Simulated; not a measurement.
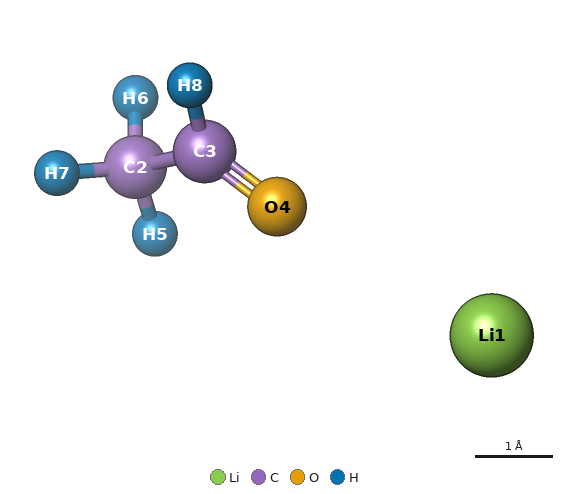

The picture comes from a calculation with the program.

Orthographic view. Distant atoms are faded towards the background colour. The species has charge +1 and is a spin singlet. Geometry: a pair of rigid molecules at a changed separation.

Give the distance matrix in Å.

```
atom   Li1    C2    C3    O4    H5    H6    H7    H8
 Li1  0.00                                          
  C2  5.79  0.00                                    
  C3  4.71  1.47  0.00                              
  O4  3.50  2.38  1.22  0.00                        
  H5  5.62  1.09  2.14  2.58  0.00                  
  H6  6.48  1.10  2.09  3.09  1.80  0.00            
  H7  6.48  1.10  2.09  3.09  1.80  1.74  0.00      
  H8  5.20  2.20  1.10  2.00  3.11  2.51  2.51  0.00
```

Cost: the PBE-D4/def2-TZVPPD run behind this (8 atoms in its input) took 1.6 s (wall time) on 2 threads (processor not recorded). The program was a development build.
